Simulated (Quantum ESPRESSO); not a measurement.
# Band gap under strain: antimonene monolayer

Runs of antimonene monolayer, by LDA in Quantum ESPRESSO; each point is a run of its own. Spin–orbit coupling is left out.

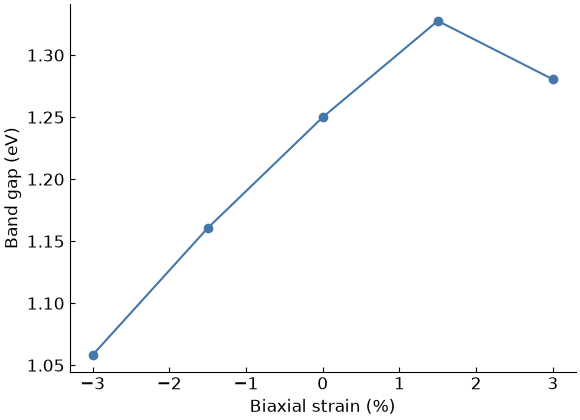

The gap is 1.25 eV in the starting cell, from which the strain counts, 1.06 eV at −3 % and 1.28 eV at +3 %. Among these cells the one at −3 % has the lowest energy, so the starting cell isn't quite the equilibrium of this functional. It is widest at 1.5 %. The gaps are taken between the mesh's k-points, so a finer mesh can make them a little smaller.

Values given without a source come from calculations.

Run time: 4.7 min on 2 MPI ranks of Arm Neoverse V1, shared host (Quantum ESPRESSO, whole script of 5 runs, LDA, Sb, k-mesh 12×12×1, cutoff 40 Ry).

[This study's Quantum ESPRESSO runs used version 7.5.]
